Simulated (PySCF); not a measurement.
Run report: C3H5FS, spin–spin coupling calculation

The run: spin–spin coupling calculation of C3H5FS. Method and program: PBE0/def2-TZVP indirect spin-spin coupling, non-relativistic, IEF-PCM tetrahydrofuran (PySCF 2.14.0).

The geometry comes from this level: GFN2-xTB. It belongs to a series of runs on one base structure; here: solvent tetrahydrofuran; PBE0/def2-TZVP. Figures and captions count atoms from 1; the log counts them from 0 in places.

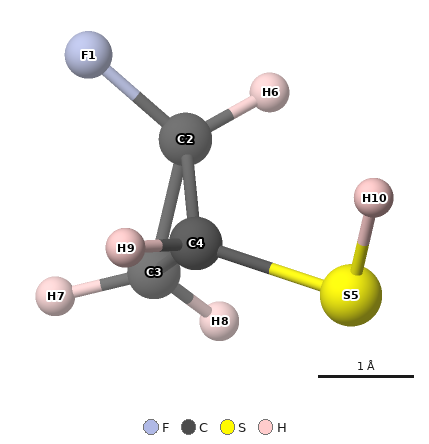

The structure (ball-and-stick view, seen at a tilt; atoms are numbered from 1 in the order of the input). Bond lengths as drawn: C–C 1.49 to 1.50 Å, C–F 1.36 Å, C–H 1.08 Å, C–S 1.80 Å and H–S 1.33 Å.

The input
```
{"job": {"kind": "j", "xc": "PBE0", "basis": "def2-TZVP", "solvent": "tetrahydrofuran"}, "charge": 0, "multiplicity": 1}
F     -0.886148     1.565084     1.075341
C     -0.374425     0.860749     0.028792
C     -1.003896    -0.445857    -0.321167
C      0.345525    -0.413185     0.338665
S      1.788535    -0.859117    -0.642641
H     -0.010404     1.531844    -0.738890
H     -1.839738    -0.780492     0.273662
H     -1.059330    -0.711630    -1.365270
H      0.416952    -0.723040     1.372108
H      2.631811    -0.019702    -0.043130
```

The first line tells a small driver script what to run in PySCF; the rest is the geometry in Å.

Hardware: 1 CPU thread, shared host.

Launch command:
```bash
OMP_NUM_THREADS=1 python <driver script> task.json out
```

The program's output
```
coarse grid: 9072 points
cycle   1  E = -615.0146159959  dE =  6.758e-01  |g| = 4.543e-01  |ddm| = 2.441e+00
cycle   2  E = -614.9972741474  dE =  1.734e-02  |g| = 5.968e-01  |ddm| = 9.015e-01
cycle   3  E = -615.0506365522  dE = -5.336e-02  |g| = 5.572e-02  |ddm| = 5.312e-01
cycle   4  E = -615.0510844133  dE = -4.479e-04  |g| = 2.777e-02  |ddm| = 6.030e-02
cycle   5  E = -615.0512479579  dE = -1.635e-04  |g| = 5.103e-03  |ddm| = 2.349e-02
cycle   6  E = -615.0512535995  dE = -5.642e-06  |g| = 2.046e-03  |ddm| = 5.477e-03
final grid: 83840 points
cycle   7  E = -615.0493930216  dE = -4.650e-05  |g| = 1.008e-02  |ddm| = 3.995e-02
cycle   8  E = -615.0493776781  dE =  1.534e-05  |g| = 1.285e-02  |ddm| = 1.559e-02
cycle   9  E = -615.0494138400  dE = -3.616e-05  |g| = 1.382e-03  |ddm| = 9.294e-03
cycle  10  E = -615.0494141429  dE = -3.029e-07  |g| = 3.219e-04  |ddm| = 1.299e-03
cycle  11  E = -615.0494141603  dE = -1.741e-08  |g| = 7.132e-05  |ddm| = 3.339e-04
cycle  12  E = -615.0494141612  dE = -9.411e-10  |g| = 2.119e-05  |ddm| = 8.816e-05
```

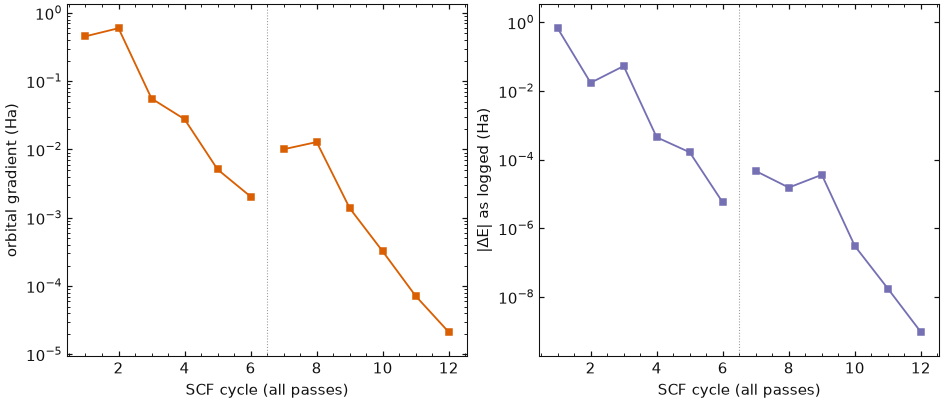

Convergence of the self-consistent field: orbital gradient and size of the energy change against the SCF cycle. The dotted line marks the change from a coarse to the final integration grid. The first 6 cycles use a coarse grid, the final grid takes over at cycle 7, and the field converges after 12 cycles in all.

```
converged SCF energy = -615.0494141612

Indirect spin-spin couplings (Hz)
  i      j    bonds     total        FC       PSO       DSO        SD
  0 F    1 C    1   -312.598  -350.697    21.164     0.875    16.060
  0 F    2 C    2      6.671     7.201     0.345    -0.164    -0.710
  0 F    3 C    2      6.186     8.038    -0.310    -0.069    -1.473
  0 F    4 S    3     -4.495    -3.159    -2.784    -0.081     1.530
  0 F    5 H    2     67.708    62.317     9.556    -1.294    -2.871
  0 F    6 H    3     19.871    19.400     1.476    -0.109    -0.895
  0 F    7 H    3      7.815     8.614     1.389    -1.943    -0.245
  0 F    8 H    3     14.321    13.819     1.341     0.056    -0.895
  0 F    9 H    4      3.246     3.612     0.172    -0.399    -0.138
  1 C    2 C    1     15.619    16.880    -1.515     0.254         -
  1 C    3 C    1     14.114    15.367    -1.546     0.293         -
  1 C    4 S    2     -1.097    -0.694    -0.404     0.001         -
  1 C    5 H    1    196.178   195.433    -0.541     1.287         -
  1 C    6 H    2     -4.660    -4.628     0.166    -0.198         -
  1 C    7 H    2     -0.275    -0.332     0.199    -0.142         -
  1 C    8 H    2     -3.230    -3.166     0.082    -0.145         -
  1 C    9 H    3      3.020     3.068    -0.098     0.050         -
  2 C    3 C    1     10.644    11.087    -0.681     0.238         -
  2 C    4 S    2      2.585     2.693    -0.102    -0.006         -
  2 C    5 H    2      1.316     1.424     0.187    -0.295         -
  2 C    6 H    1    155.964   154.222     0.832     0.910         -
  2 C    7 H    1    154.974   153.211     0.848     0.915         -
  2 C    8 H    2     -1.470    -1.547     0.320    -0.243         -
  2 C    9 H    3      8.073     8.293     0.254    -0.474         -
  3 C    4 S    1    -12.751   -14.087     1.294     0.043         -
  3 C    5 H    2     -0.661    -0.581     0.112    -0.192         -
  3 C    6 H    2     -1.571    -1.733     0.350    -0.188         -
  3 C    7 H    2     -4.468    -4.631     0.361    -0.197         -
  3 C    8 H    1    175.806   174.442     0.181     1.183         -
  3 C    9 H    2     -1.175    -1.443     0.246     0.022         -
  4 S    5 H    3      1.799     1.836    -0.045     0.009         -
  4 S    6 H    3      2.150     2.193     0.070    -0.113         -
  4 S    7 H    3      2.159     1.994     0.153     0.012         -
  4 S    8 H    2      1.459     1.384     0.139    -0.065         -
  4 S    9 H    1     26.268    22.613     3.583     0.072         -
  5 H    6 H    3      2.166     2.719     2.167    -2.721         -
  5 H    7 H    3      5.836     5.767     0.244    -0.174         -
  5 H    8 H    3      0.751     1.290     2.091    -2.631         -
  6 H    7 H    2     -9.131    -8.922     2.655    -2.864         -
  6 H    8 H    3     10.069     9.935     0.193    -0.059         -
  7 H    8 H    3      5.435     5.896     2.175    -2.636         -
  7 H    9 H    4     -1.277    -0.604     1.254    -1.926         -
  8 H    9 H    3      0.808     0.779     0.260    -0.231         -
```

Summary

| quantity | value |
| --- | --- |
| outcome | converged |
| total energy | −615.049414 hartree |
| HOMO | −6.93 eV |
| LUMO | 0.53 eV |
| dipole moment | 0.22 D |
| wall time | 19 s |
| peak memory | 0.86 GiB |

Notes

Settings chosen away from the usual ones: solvent tetrahydrofuran; PBE0/def2-TZVP.

Hardware: one thread of Arm Neoverse V2. The machine was shared with other jobs.
